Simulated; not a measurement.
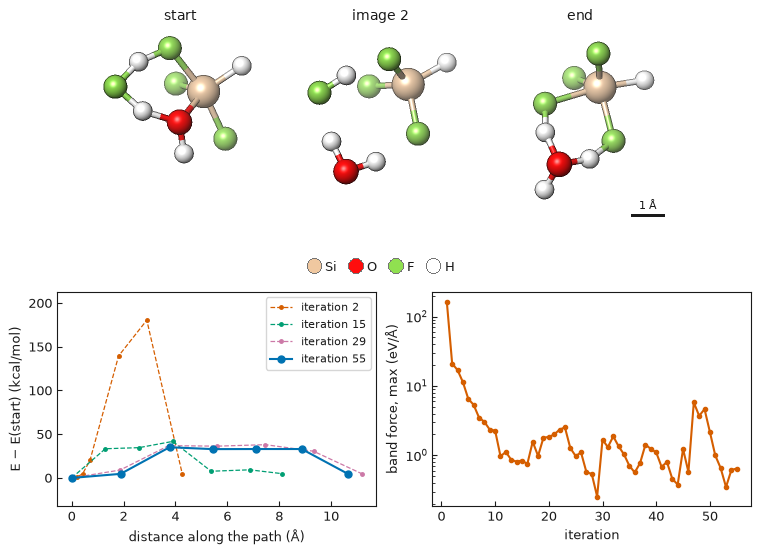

A nudged-elastic-band calculation for SiH₄OF₄. Images are numbered from 0 (start) to 6 (end). The plot follows the band through its iterations. Style: ball-and-stick. Shown at a tilt.

These are results of UKS CAM-B3LYP/STO-3G, not measurements. Run with 5 movable images; climbing image; force threshold 0.03 eV/Å; iteration limit 55; starting path through a guess of the saddle point.

> How did the profile develop, and is the result final?

The result isn't final. The band hadn't converged when the run stopped after 55 iterations. The largest component of the band force went from 170 to 0.64 eV/Å. The barrier read from it is provisional: over the last two iterations the highest image moved from 35.5 kcal/mol to 35.1 kcal/mol. The first iteration put the highest image at 814.0 kcal/mol. The highest point, image 2, lies 35.1 kcal/mol above the start and 30.2 kcal/mol above the end; the end is at +4.9 kcal/mol relative to the start.

Limits of the set-up: STO-3G is a minimal basis, so the numbers are rough.

The run took 30 min on 1 thread of Arm Neoverse N1 (shared host), peak memory 0.17 GiB.
